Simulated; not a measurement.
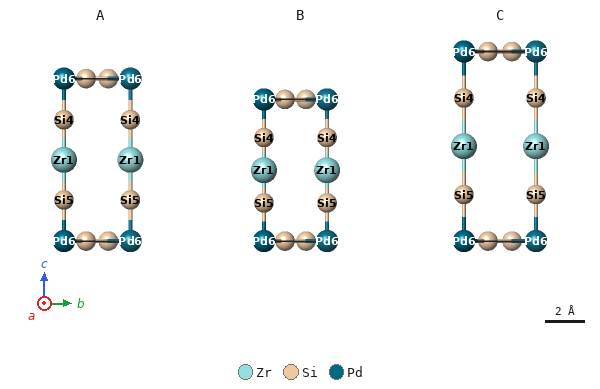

3 geometries from one relaxation of a crystal of ZrSi4Pd (a generated structure, set up in P6/mmm) (coarse preliminary run), in shuffled order. A ball-and-stick model of the cell of the calculation, seen along the a axis.

Level of theory: DFT PBE, scalar-relativistic, plane waves, PAW. Set-up: plane-wave cutoff 420 eV; k-point mesh 6 × 6 × 4; occupations gaussian; smearing width 0.1 eV; no spin polarisation; cell and atoms relaxed; force threshold 0.04 eV/Å; at most 70 steps.

Q: Put them in the order of the run, from the start to the converged end.

A: B, A, C. They are steps 0, 3, 11, at +3693 meV per atom, +828 meV per atom relative to the last. The energy falls by 3693 meV per atom in 9 accepted moves (11 points after the start). Largest force component: 18 eV/Å at the start, 0.0052 eV/Å at the end. The pressure goes from 123.78 to −0.11 GPa. At 2 points the geometry stayed and the basis and grid were re-selected for the new cell (energy shift of 82.9 meV per atom at most each time). The largest moves relative to the cell, 0.24 Å, are those of Si atoms. Pd and Zr stay in place. The volume changes by +74.5 %, with a = b 3.792 → 4.331 Å (+14.2 %), c 7.369 → 9.862 Å (+33.8 %). Near-neighbour distances that change, for instance: Si–Zr 1.699 → 2.511 Å, Si–Si 2.956 → 3.480 Å, Pd–Si 1.985 → 2.421 Å, Pd–Si 2.190 → 2.501 Å. The space group stays P6/mmm (No. 191).

Run time: the PBE cell relaxation behind this (6 atoms in its input) needed 31 s on one thread of Intel Xeon 6975P-C (Granite Rapids), with a peak memory of 0.52 GiB. The command was `dft run input.yaml --threads 1 --pin off --max-ram 2560MiB --backend cpu --events-out ev --progress --plain --runs-dir out`. The host was shared, so the time is rough. The program was a development build.
